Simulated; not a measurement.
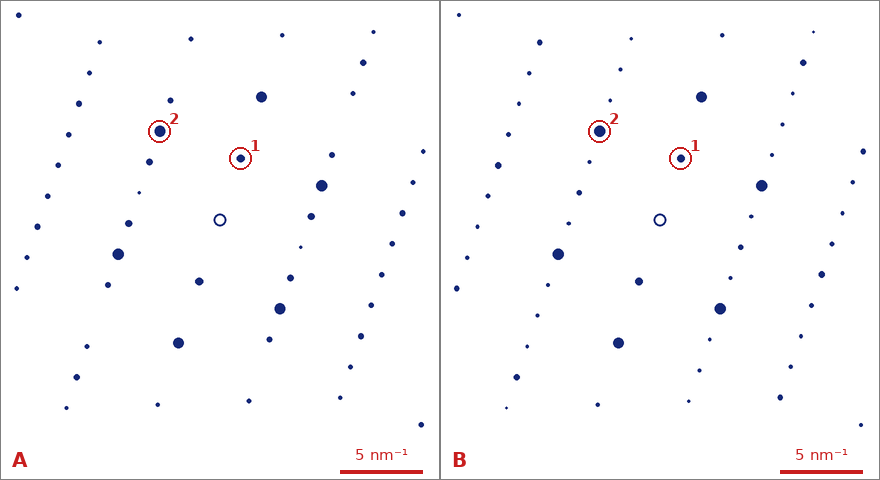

Kinematic electron diffraction patterns (120 kV, B = 0.5 Å², same scale) along [110] of the run's own cell, for the start and the end of one relaxation of RbCoO with the program, DFT, PAW plane waves, pbe+U. k mesh 2×4×4. The start is a generated model structure, and the relaxation ends in the nearest stationary point of its symmetry, not necessarily the ground state. Spot 1 is 0 0 -2 and spot 2 is -2 2 -2 in both.

Start structure:

```yaml
crystal:
  lattice:
    - [11.64390, 0.00000, 0.00000]
    - [2.91097, -5.05214, 0.00000]
    - [0.00000, 0.00000, -5.01957]
  atoms:
    - { symbol: O, position: [0.43695, 0.25220, 0.75000] }
    - { symbol: O, position: [0.93695, 0.25220, 0.75000] }
    - { symbol: O, position: [0.06305, 0.74780, 0.25000] }
    - { symbol: O, position: [0.56305, 0.74780, 0.25000] }
    - { symbol: Co, position: [0.00000, 0.00000, 0.00000] }
    - { symbol: Co, position: [0.50000, 0.00000, 0.00000] }
    - { symbol: Co, position: [0.00000, 0.00000, 0.50000] }
    - { symbol: Co, position: [0.50000, 0.00000, 0.50000] }
    - { symbol: Rb, position: [0.16425, 0.34300, 0.75000] }
    - { symbol: Rb, position: [0.66425, 0.34300, 0.75000] }
    - { symbol: Rb, position: [0.33575, 0.65700, 0.25000] }
    - { symbol: Rb, position: [0.83575, 0.65700, 0.25000] }
```

Which pattern belongs to the start structure, and which to the relaxed one?

A is the start: its cell gives d(1) = 2.510 Å, d(2) = 1.519 Å and an angle of 52.7°. The spot positions hardly differ, so the intensities decide: those computed from the start structure match A, and B is the relaxed structure.

Name reflections whose intensity changes strongly on relaxation.

2 -2 -1 goes from 15 to 0.92 % of the strongest spot; 4 -4 -2 goes from 8.6 to 0.98 % of the strongest spot; 4 -4 0 goes from 3.3 to 12 % of the strongest spot.

What did the relaxation do to the structure and the energy?

The cell was held fixed; with the mean shift removed, the atoms moved by up to 0.14 Å relative to the cell (Rb most); the space group stayed Cmcm (No. 63); the free energy fell by 26 meV an atom.

The run behind this (12 atoms in its input) needed 3.6 min on 2 threads of Intel Xeon 6975P-C (Granite Rapids), with a peak memory of 1.4 GiB. Launch command: `dft run input.yaml --threads 2 --pin off --max-ram 4096MiB --backend cpu --events-out ev --progress --plain --runs-dir out`. The host was shared, and the program was a development build.
